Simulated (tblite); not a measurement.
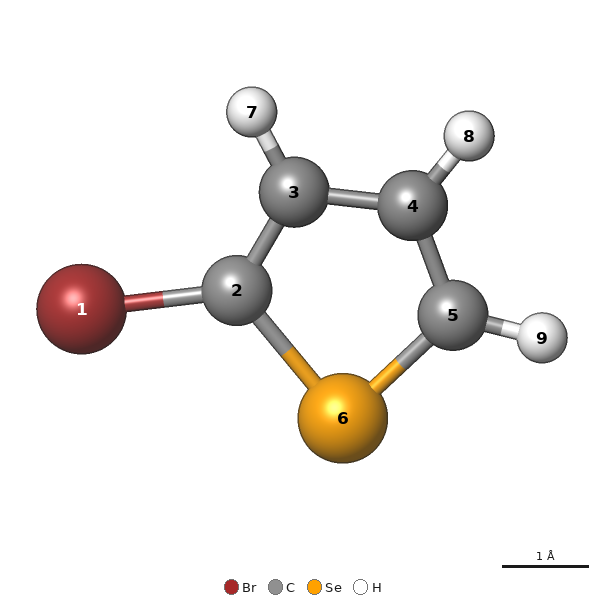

The view is orthographic, and the bar gives the scale. State: charge +1, doublet. The geometry was computed by an optimisation with GFN2-xTB. A GFN2-xTB frequency run at this geometry shows a minimum.

Write Cartesian coordinates in Å in the frame of the picture: x to the right, y up, z towards the viewer, origin at the mean of the atomic positions.

```xyz
9
C4H3BrSe
Br  -3.06  -0.61  -0.39
C   -1.24  -0.39  -0.19
C   -0.57   0.77   0.13
C    0.82   0.61   0.20
C    1.29  -0.68  -0.05
Se   0.00  -1.89  -0.42
H   -1.07   1.71   0.30
H    1.48   1.42   0.44
H    2.34  -0.94  -0.02
```

Run time: the GFN2-xTB harmonic vibrations run behind this (9 atoms in its input) took 0.59 s of wall time on one thread of Intel Xeon at 2.7 GHz, with a peak memory of 0.18 GiB. The host was shared with other jobs, which can slow a run.
